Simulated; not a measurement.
**Atomic calculation for K⁺**

System: K⁺ (Z = 19, 18 electrons) in the configuration [Ne] 3s2 3p5.5 4p0.5 (3p: 3 up, 2.5 down, 4p: 0.5 up, 0 down).
Method: non-relativistic Kohn-Sham, AM05, spin-polarised, spherical densities, point nucleus (the in-house radial solver).

## The input
```
Z 19
configuration [Ne] 3s2 3p5.5 4p0.5
relativity non-relativistic
functional am05,am05
spin polarised
nucleus point
```

Energies in input and log are in hartree, lengths in bohr.

## The program's output
```
1s      1   1.0000        -128.87349589
2s      1   1.0000         -13.26114359
2p      1   3.0000         -10.69349184
3s      1   1.0000          -1.66878170
3p      1   3.0000          -1.06656632
4p      1   0.5000          -0.20252577
1s      2   1.0000        -128.86838687
2s      2   1.0000         -13.25629324
2p      2   3.0000         -10.68686567
3s      2   1.0000          -1.64640452
3p      2   2.5000          -1.04552427
4p      2   0.0000          -0.18677711
Etot -597.7798242234221
Ekin 596.8704429100835
Encl -1413.230648215686
Eh 250.07256074792377
Exc -31.49217966574337
err 1.4662725779446382e-09
it 14
```

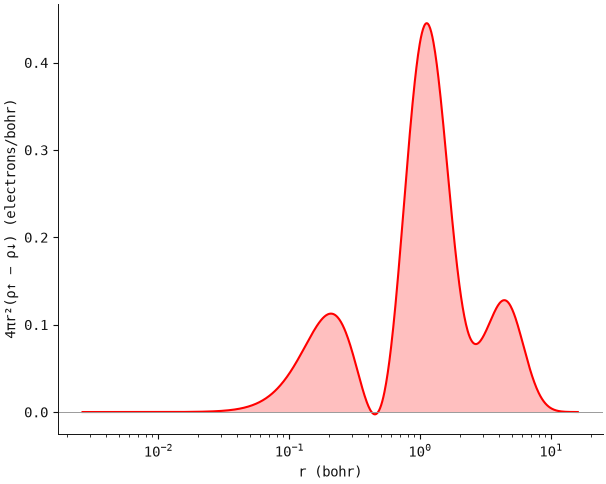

**Figure 1.** The radial spin density. The curve integrates to 1 unpaired electron, held by 3p (+0.5) and 4p (+0.5). Its largest value, 0.445 electrons/bohr, lies near r = 1.1 bohr. Regions of the opposite sign are negligible. At the nucleus the spin density is −0.00451 bohr⁻³.

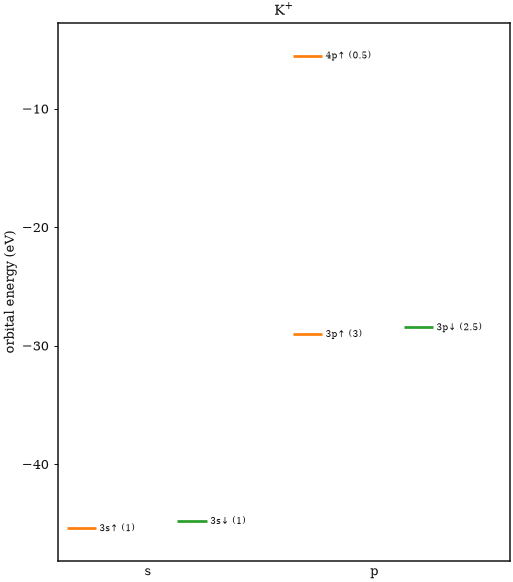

**Figure 2.** The outer levels are drawn by angular momentum (occupations in brackets, up spins at the left of each column and down spins at the right). The highest occupied level is 4p up at −5.51 eV. From the top down the occupied levels run 4p up (−5.51 eV), 3p down (−28.5 eV), 3p up (−29.0 eV), 3s down (−44.8 eV), 3s up (−45.4 eV). The largest exchange splitting (down less up) among the shells drawn in both spins is that of 3s, 0.609 eV.

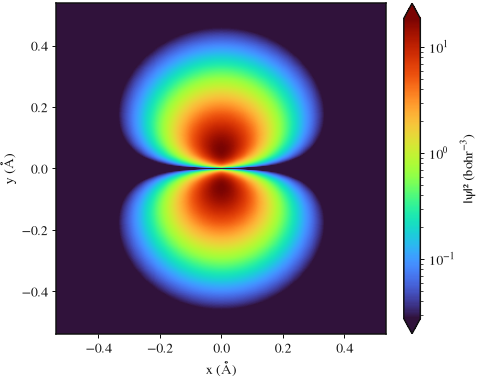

**Figure 3.** One occupied orbital of up spin is shown. In the xy plane through the nucleus, the colour gives |ψ|² on a logarithmic scale. (1 bohr = 0.529 Å.) The radial function comes from the spherical calculation and is multiplied by a real spherical harmonic; the overall sign is chosen so that the largest lobe of P(r) is positive. It is 2p(y) of up spin. It has the nodal plane xz and no radial node. The maximum of P² lies at 0.263 bohr, ⟨r⟩ = 0.352 bohr, 90 % of the charge lies within 0.581 bohr, and the eigenvalue is −291.0 eV, with 3 electrons in the shell for this spin.

## Summary

- outcome: converged
- total energy: −597.779824 hartree
- kinetic energy: 596.870443 hartree
- electron–nucleus energy: −1413.2306 hartree
- Hartree energy: 250.072561 hartree
- exchange–correlation energy: −31.492180 hartree
- radius at density 0.001 e/bohr³: 3.56 bohr
- SCF iterations: 14
- hardware: 1 CPU thread, shared host

The run behind this took 0.13 s of wall time on one thread (processor not recorded).
